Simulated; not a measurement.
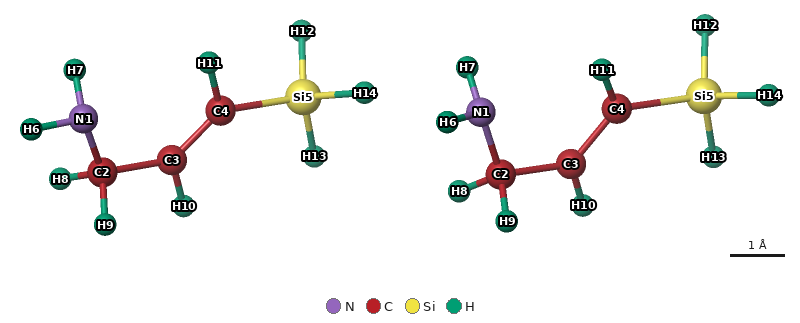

Two geometries of C3H9NSi, drawn at one scale. One is the start of a relaxation, the other its converged end. Style: ball-and-stick. Shown at a tilt.

Computed with RKS PBE-D4/6-31G. Settings: no spin polarisation; force threshold 0.015 eV/Å; at most 40 steps.

Q: Which of the two is the end point?

A: The right one is the relaxed one. The run was meant to prepare an end point of a later path (torsion) calculation, from a guessed geometry; whether the relaxed structure still is that end point isn't judged here. The atom that moves furthest after the best rigid fit is H6 (0.41 Å). Largest moves by element: H 0.41 Å, N 0.20 Å, C 0.11 Å, Si 0.06 Å. Among the contacts that change: Si5–H13 1.430 → 1.517 Å, Si5–H12 1.445 → 1.519 Å, C4–Si5 1.819 → 1.892 Å, C4–H11 1.166 → 1.099 Å. Among the angles between lasting bonds that change: H6–N1–H7 101.5° → 113.2°, C2–C3–C4 132.1° → 124.3°, Si5–C4–H11 111.7° → 119.3°. After 8 accepted moves (12 points after the start) the energy has fallen by 72.6 kJ/mol. Largest force component: 3.8 eV/Å at the start, 0.0095 eV/Å at the end. The line search rejected the trial steps at points 4, 7, 9, 11 of the run, counted from 0. The run took 57 s on 1 thread of Arm Neoverse V1, with other jobs on the host, peak memory 0.15 GiB.
